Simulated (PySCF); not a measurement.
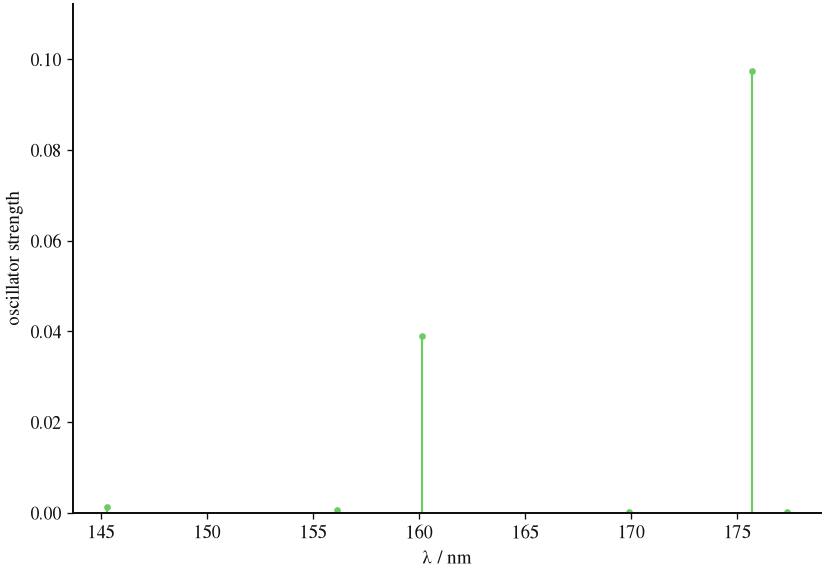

Vertical TDDFT excitations, PBE0/def2-SVPD, PySCF 2.14.0, at a GFN2-xTB geometry (no frequency check), gas phase. The lowest 6 singlet states are shown.

**Which molecule gives this spectrum?**
A. C₇H₁₁B, SMILES BC1=C[C@@H]2CC[C@H]1C2
B. CH₅FSi, SMILES FC[SiH3]
C. C₄H₆F₂N⁺, SMILES C[N+]#CCC(F)F

Option C. Its lowest singlet lies at 6.99 eV (f = 0.000) and the brightest of those computed is S2 at 7.06 eV (176 nm), f = 0.097, mainly HOMO → LUMO (89 %).

Caveats: the tight-binding geometry is rougher than a DFT one and adds to the error; one conformer of a flexible molecule; core orbitals are frozen in the response.

Run times: 3 timed runs behind this (TDDFT PBE0/def2-SVPD; inputs of 8 to 19 atoms) needed 4.6 to 51 s of wall time each, on one thread of Arm Neoverse V2. The hosts were shared with other jobs.
